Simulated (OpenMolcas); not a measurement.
## Single-point calculation of MgCl (part 1 of 2)

MgCl, multiplicity 2, computed with MRCI/STO-3G (OpenMolcas 26.06).

The geometry comes from this level: PBE0-D4/def2-TZVP.

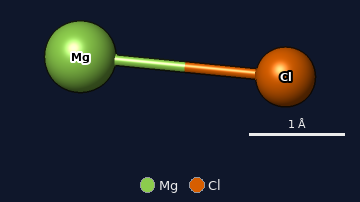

Fig. 1: The structure as given in the input (ball-and-stick view, seen at a tilt). Sticks mark near contacts. Bond lengths as drawn: Cl–Mg 2.21 Å.

**The input**
```
* ClMg MRCI

&GATEWAY
 BASLIB
 $CurrDir
 COORD
 coord.xyz
 BASIS
 STO-3G
 GROUP
 NoSym

&SEWARD

&RASSCF
 FILEORB
 $CurrDir/step2.RasOrb
 SPIN
 2
 NACTEL
 3 0 0
 INACTIVE
 13
 RAS2
 3
 ORBLISTING
 Nothing
 ORBAPPEAR
 Compact

&MOTRA
 LUMORB
 FROZEN
 6

&GUGA
 ELECTRONS
 17
 SPIN
 2
 INACTIVE
 7
 ACTIVE
 3
 CIALL
 1

&MRCI
 SDCI
```

**File coord.xyz**
```
2

Mg     0.955300    -0.365300     0.475300
Cl    -0.925900     0.305200    -0.471200
```

Run as:
```bash
export MOLCAS_MEM=1860
pymolcas step5.inp > step5.log
```

**What the program printed**
```
--- Start Module: gateway ---

                                              &GATEWAY

                       available to each process: 1.9 GB of memory, 1 thread

 Basis Set     1 Label: MG.STO-3G
 Basis set is read from library:.
 basistype.tbl is not found

 Basis Set     2 Label: CL.STO-3G
 Basis set is read from library:.
 basistype.tbl is not found

++    Symmetry information:
      ---------------------

                    Character Table for C1

                             E
                    a        1  x, y, xy, Rz, z, xz, Ry, yz, Rx, I
--

++    Basis set information:
      ----------------------

      Basis set label: MG.STO-3G.........

      Electronic valence basis set:
      ------------------
      Associated Effective Charge  12.000000 au
      Associated Actual Charge     12.000000 au
      Nuclear Model: Point charge

      Shell  nPrim  nBasis  Cartesian Spherical Contaminant
         s       9       3        X
         p       6       2        X

      Basis set label: CL.STO-3G.........

      Electronic valence basis set:
      ------------------
      Associated Effective Charge  17.000000 au
      Associated Actual Charge     17.000000 au
      Nuclear Model: Point charge

      Shell  nPrim  nBasis  Cartesian Spherical Contaminant
         s       9       3        X
         p       6       2        X
--

++    Molecular structure info:
      -------------------------

                    ************************************************
                    **** Cartesian Coordinates / bohr, angstrom ****
                    ************************************************

     Center  Label                x              y              z                     x              y              z
        1      MG1              1.805255      -0.690317       0.898187              0.955300      -0.365300       0.475300
        2      CL2             -1.749697       0.576744      -0.890439             -0.925900       0.305200      -0.471200
--

            Nuclear Potential Energy             48.84589732 au

--- Stop Module: gateway /rc=_RC_ALL_IS_WELL_ ---

--- Start Module: seward ---

                                              &SEWARD

                       available to each process: 1.9 GB of memory, 1 thread

               SEWARD will generate:
                  Multipole Moment integrals up to order  2
                  Kinetic Energy integrals
                  Nuclear Attraction integrals (point charge)
                  One-Electron Hamiltonian integrals
                  Velocity integrals
                  Orbital angular momentum around ( -0.3034   0.0612  -0.1627 )
                  Velocity quadrupole around ( -0.3034   0.0612  -0.1627 )
                  Two-Electron Repulsion integrals

                   Integrals are discarded if absolute value <: 1.00E-14
                   Integral cutoff threshold is set to       <: 1.00E-16

            Nuclear Potential Energy             48.84589732 au

      Basis set specifications :
      Symmetry species         a
      Basis functions           18

--- Stop Module: seward /rc=_RC_ALL_IS_WELL_ ---

--- Start Module: rasscf ---

                                              &RASSCF

                       available to each process: 1.9 GB of memory, 1 thread

      Header of the ONEINT file:
      --------------------------

      OrdInt status: non-squared

      Cartesian coordinates in angstrom:
      -----------------------------------------------------
      No.  Label        X            Y            Z
      -----------------------------------------------------
       1   MG1        0.95530000  -0.36530000   0.47530000
       2   CL2       -0.92590000   0.30520000  -0.47120000
      -----------------------------------------------------
      Nuclear repulsion energy =   48.84589732

++    Wave function specifications:
      -----------------------------

      Number of closed shell electrons          26
      Number of electrons in active shells       3
      Max number of holes in RAS1 space          0
      Max nr of electrons in RAS3 space          0
      Number of inactive orbitals               13
      Number of active orbitals                  3
      Number of secondary orbitals               2
      Spin quantum number                      0.5
      State symmetry                             1
--

++    Orbital specifications:
      -----------------------

      Symmetry species                           1
                                                 a
      Frozen orbitals                            0
      Inactive orbitals                         13
      Active orbitals                            3
      RAS1 orbitals                              0
      RAS2 orbitals                              3
      RAS3 orbitals                              0
      Secondary orbitals                         2
      Deleted orbitals                           0
      Number of basis functions                 18
--

++    CI expansion specifications:
      ----------------------------

      Number of CSFs                             8
      Number of determinants                     9
      Number of root(s) required                 1
      Root chosen for geometry opt.              1
      CI root used                               1

      highest root included in the CI            1
      max. size of the explicit Hamiltonian      8
--

++    Optimization specifications:
      ----------------------------

      RASSCF algorithm: Conventional
      Maximum number of macro iterations       200
      Maximum number of SX iterations          100
      Threshold for RASSCF energy            1.000E-08
      Threshold for max MO rotation          1.000E-01
      Threshold for max BLB element          1.000E-04
      Level shift parameter                  5.000E-01
      Make Quasi-Newton update
--

      The MO-coefficients are taken from the file:
      step2.RasOrb
      Title: RASSCF average (pseudo-natural) orbitals

      Total molecular charge    0.00

      ************************************************************************************************************************
      *                                            Wave function control section                                             *
      ************************************************************************************************************************

                                         RASSCF iterations: Energy and convergence statistics
                                         ----------------------------------------------------

          iter iter root      energy       change     param      element    value   shift minimum  type update hh:mm:ss
 Nr of preliminary CI iterations:   1
        1   1    2    1  -651.74334251    0.00E+00   1.52E-05   13  17 1 -2.18E-06   0.16   0.00    SX    NO    0:00:00
        2   1    2    1  -651.74334251   -9.32E-12   6.35E-06   13  17 1 -8.65E-07   0.16   0.00    SX    NO    0:00:00
        3   1    2    1  -651.74334251   -3.41E-13  -2.64E-06   13  17 1 -3.62E-07   0.16   0.00    SX    NO    0:00:00
        4   1    2    1  -651.74334251   -1.14E-12  -1.10E-06   13  17 1 -1.52E-07   0.16   0.00    SX    NO    0:00:00
      Convergence after  4 iterations
        5   1    2    1  -651.74334251    1.36E-12  -1.10E-06   13  17 1 -6.44E-08   0.16   0.00    SX    NO    0:00:00

      ************************************************************************************************************************
                                                      Wave function printout:
                       occupation of active orbitals, and spin coupling of open shells (u,d: Spin up or down)
      ************************************************************************************************************************

      Note: transformation to natural orbitals
      has been made, which may change the order of the CSFs.

      printout of CI-coefficients larger than  0.05 for root  1
      energy=    -651.743343
      conf/sym  111     Coeff  Weight
             1  2u0   0.99980 0.99960

      Natural orbitals and occupation numbers for root  1
      sym 1:   1.999252   1.000000   0.000748

      ************************************************************************************************************************
      *                                                    Final results                                                     *
      ************************************************************************************************************************

++    Final optimization conditions:
      ------------------------------

      Average CI energy                            -651.74334251
      RASSCF energy for state  1                   -651.74334251
      Super-CI energy                                -0.00000000
      RASSCF energy change                            0.00000000
      Max change in MO coefficients              -1.002E-06
      Max non-diagonal density matrix element    -1.095E-06
      Maximum BLB matrix element                 -6.437E-08
      (orbital pair  13,  17 in symmetry   1)
      Norm of electronic gradient            8.830E-08
--

      Final state energy(ies):
      ------------------------

::    RASSCF root number  1 Total energy:   -651.74334251
      Von Neumann Entropy (Root   1) =  0.50480

      Mulliken population analysis for root number:  1
      -----------------------------------------------

++    Molecular charges:
      ------------------

      Mulliken charges per centre
      ---------------------------

                MG1     CL2
      Total   11.3142 17.6858

      N-E      0.6858 -0.6858

      Total electronic charge=   29.000000

      Total            charge=   -0.000000
--

      Expectation values of various properties for root number:  1
      -----------------------------------------------------------

++    Molecular properties:
      ---------------------

      Charge (e):
                      =   -0.0000
      Dipole Moment (debye):
      Origin of the operator (angstrom)=   -0.1605    0.0324   -0.0861
                   X=  5.5154E+00               Y= -1.9658E+00               Z=  2.7750E+00           Total=  6.4795E+00
      Quadrupole Moment (debye*angstrom):
      Origin of the operator (angstrom)=   -0.1605    0.0324   -0.0861
                  XX= -1.7531E+01              XY=  4.8963E-02              XZ= -6.6416E-02              YY= -1.7411E+01
                  YZ=  2.3804E-02              ZZ= -1.7433E+01
      In traceless form (debye*angstrom)
                  XX= -1.0905E-01              XY=  7.3445E-02              XZ= -9.9623E-02              YY=  7.1111E-02
                  YZ=  3.5706E-02              ZZ=  3.7944E-02
--

      Mulliken spin population analysis for root number:  1
      ---------------------------------------------------

++    Molecular charges:
      ------------------

      Mulliken spin population per centre
      ---------------------------

                MG1     CL2
      Total    0.9484  0.0516

      Total electronic spin=    1.000000
--

      Average orbitals are written to the RASORB file
      Natural orbitals for root   1 are written to the RASORB.1 file
      Spin density orbitals for root   1 are written to the SPDORB.1 file

--- Stop Module: rasscf /rc=_RC_ALL_IS_WELL_ ---

--- Start Module: motra ---

                                               &MOTRA

                       available to each process: 1.9 GB of memory, 1 thread

      *** WARNING: Default frozen orbitals is overwritten by user input.
      *** Default values:   7

      Header of the integral files:

      Header of MO coefficients source file:
      * RASSCF average (pseudo-natural) orbitals

      Cartesian coordinates in angstrom:
      -----------------------------------------------------
      No.  Label        X            Y            Z
      -----------------------------------------------------
       1   MG1        0.95530000  -0.36530000   0.47530000
       2   CL2       -0.92590000   0.30520000  -0.47120000
      -----------------------------------------------------
      Nuclear repulsion energy =   48.84589732

      Orbital specifications:
      -----------------------

      Symmetry species:              1
      Number of basis functions:    18
      Frozen orbitals:               6
      Deleted orbitals:              0
      Number of orbitals used:      12

       SYMMETRY  BASIS FUNCTIONS       ORBITALS      INTEGRALS   CPU(SEC)  I/O(SEC)
        1 1 1 1   18  18  18  18    12  12  12  12        3081       0.00      0.00

       TOTAL CPU TIME(SEC)    0.00TOTAL I/O TIME(SEC)    0.00

--- Stop Module: motra /rc=_RC_ALL_IS_WELL_ ---

--- Start Module: guga ---

                                               &GUGA

                       available to each process: 1.9 GB of memory, 1 thread

      ************************************************************************************************************************
      *                                                        Title:                                                        *
      *                                                 (No title was given)                                                 *
      ************************************************************************************************************************

      ALL SINGLE AND DOUBLE REPLACEMENTS

      NUMBER OF ELECTRONS IN CI        17
      TOTAL SPIN QUANTUM NUMBER      0.50

              ORBITALS PER SYMMETRY
                  1
      INACTIVE    7
      ACTIVE      3
      VALENCE     0
      CORE        0
      ONEOCC      0
  Number of vertices                  146                  123

      INTERNAL CONFIGURATIONS (FORMAL)

      NUMBER OF VALENCE STATES             218
      NUMBER OF DOUBLET COUPLED SINGLES    632
      NUMBER OF TRIPLET COUPLED DOUBLES    255
      NUMBER OF SINGLET COUPLED DOUBLES    290

      OCCUPATION OF REFERENCE STATES

      REF.STATE  ORB: 1   2   3
          1           0   1   2
          2           0   2   1
          3           1   0   2
          4           1   1   1
          5           1   1   1
          6           1   2   0
          7           2   0   1
          8           2   1   0
      WAVE-FUNCTION SYMMETRY LABEL:  1

      INTERNAL CONFIGURATIONS (REAL)

      NUMBER OF VALENCE STATES             218
      NUMBER OF DOUBLET COUPLED SINGLES    632
      NUMBER OF TRIPLET COUPLED DOUBLES    255
      NUMBER OF SINGLET COUPLED DOUBLES    290

      COEFFICIENTS FOR DIAG    18667
      TIME FOR DIAG                0
```

The OpenMolcas run behind this (2 atoms in its input) took 3 s (wall time) on one thread of Intel Xeon Platinum 8259CL (Skylake/Cascade Lake). The host was shared, so the time is rough.
